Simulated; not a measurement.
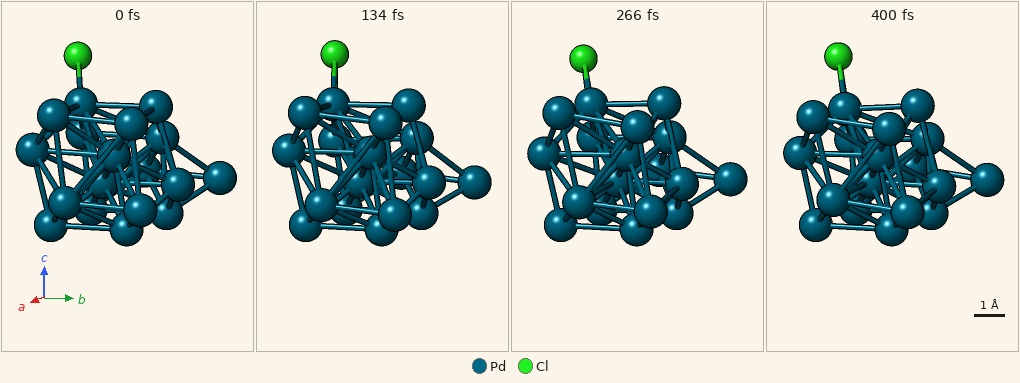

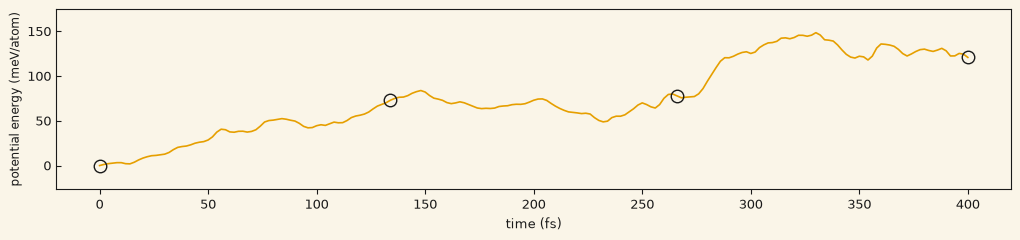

First-principles dynamics of Cl on Pd(110) (17 atoms in the cell), 400 fs long. It starts from the last geometry of an earlier run, with fresh velocities. Frames and the history of the run. The picture is a ball-and-stick view of the simulation cell, with the vacuum cut short, seen slightly off an axis. Bonds to atoms that aren't drawn are left out.

Theory: DFT PBEsol, scalar-relativistic, plane waves, PAW. Settings: plane-wave cutoff 420 eV; k-point mesh 2 × 3 × 1; Fermi-Dirac smearing 0.05 eV; low-accuracy preset; 4 atoms held fixed; Langevin thermostat (NVT); set temperature 1800 K; time step 2 fs; friction 0.5 per fs.

Q: Describe the run.

A: In the second half of the run the atoms are, in the root-mean-square, this far from where they began (common drift taken out): Cl 0.25 Å, Pd 0.19 Å. That is small against the typical shortest distance between atoms in the first frame, about 2.5 Å: the atoms vibrate about their sites and the arrangement holds. The mean temperature in the second half is 1827 K (standard deviation 408 K). The potential energy still changes at the end, so equilibrium isn't shown. The potential energy in the second half lies on average 104 meV per atom above the first frame. The friction is so strong that the slow modes are overdamped, and the motion no longer resembles free dynamics.

Limits of the set-up: the cell has an odd number of electrons but was run without spin polarisation; the k-point mesh may be coarse for a cell with partly filled bands; the program's low-accuracy preset was used; the periodic images lie only 5.5 Å apart, so the values are limited by the cell's size.

The run took 15 min on 4 threads of AMD EPYC 9R45 96-Core Processor (Zen 5), with other jobs on the host, peak memory 2.1 GiB.
